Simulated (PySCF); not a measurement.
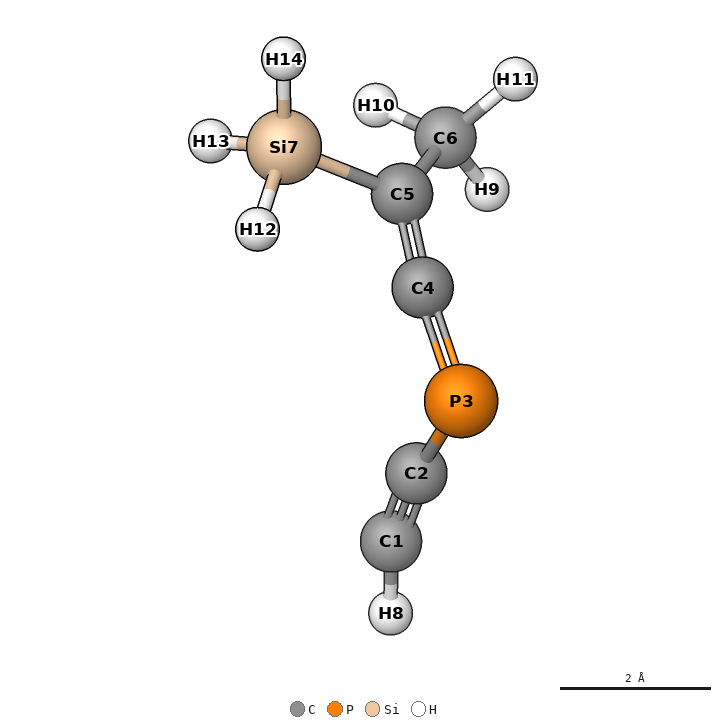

The view is orthographic, and the bar gives the scale. Geometry: a distorted geometry made from a computed GFN2-xTB structure, not a minimum.

Give an XYZ file in the frame of the picture: x to the right, y up, z towards the viewer, origin at the mean of the atomic positions.

```xyz
14
C5H7PSi
C    0.13  -3.80  -0.87
C    0.46  -2.89  -0.13
P    1.06  -1.92   1.20
C    0.55  -0.41   0.72
C    0.27   0.84   0.34
C    0.85   1.59  -0.97
Si  -1.30   1.47   1.13
H    0.12  -4.75  -1.56
H    1.41   0.90  -1.88
H   -0.08   2.03  -1.52
H    1.79   2.37  -0.48
H   -1.66   0.37   2.06
H   -2.28   1.55   0.10
H   -1.31   2.65   1.86
```

Run time: the PBE0/pcSseg-1 NMR shielding run behind this (14 atoms in its input) took 68 s of wall time on one thread (processor not recorded).
